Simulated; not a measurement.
# Electronic density of states of amorphous SiO₂ by PBEsol, PBE, r²SCAN and HSE06

Amorphous SiO₂. The cell has 84 atoms. It was melted and quenched with a classical force field, then relaxed with PBE. The same atoms were then run with PBEsol, PBE, r²SCAN and HSE06, each at the Γ point alone. Each curve has its zero at its own highest filled level.

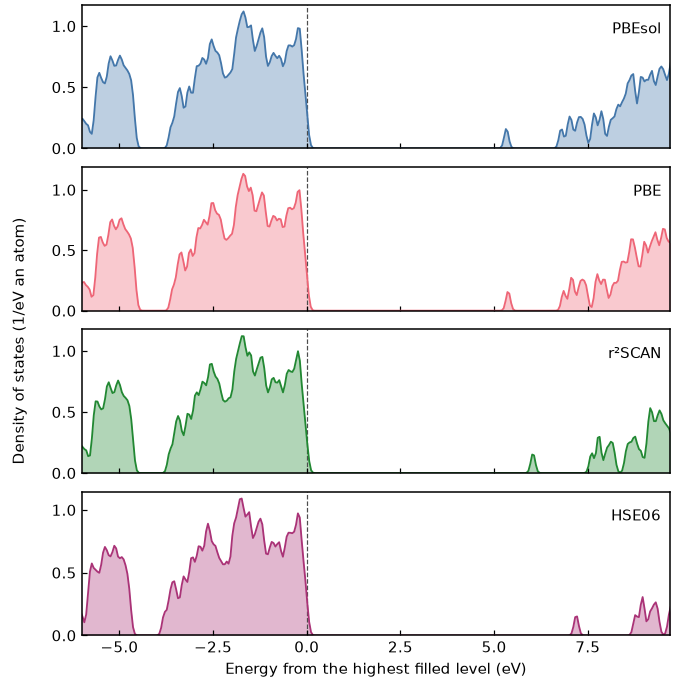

| functional | gap (eV) |
| --- | --- |
| PBEsol | 5.33 |
| PBE | 5.38 |
| r²SCAN | 6.04 |
| HSE06 | 7.19 |

The lone PBEsol peak at 5.3 eV is a single level: the Γ point catches only the bottom of that band here and with the other functionals, and more k-points would fill the empty stretch above it. From PBEsol to HSE06 the gap grows by 1.86 eV, from 5.33 to 7.19 eV.

Values given without a source come from calculations.

Wall times of the underlying runs (SCF and DOS, SiO2, 84 atoms, k-mesh 1×1×1), all on 4 threads of Arm Neoverse V1, shared host:

| level | cutoff | wall time |
| --- | --- | --- |
| PBE | 420 eV | 16 s |
| HSE06 | 420 eV | 3.9 min |
| r2SCAN | 500 eV | 48 s |
| PBEsol | 420 eV | 16 s |
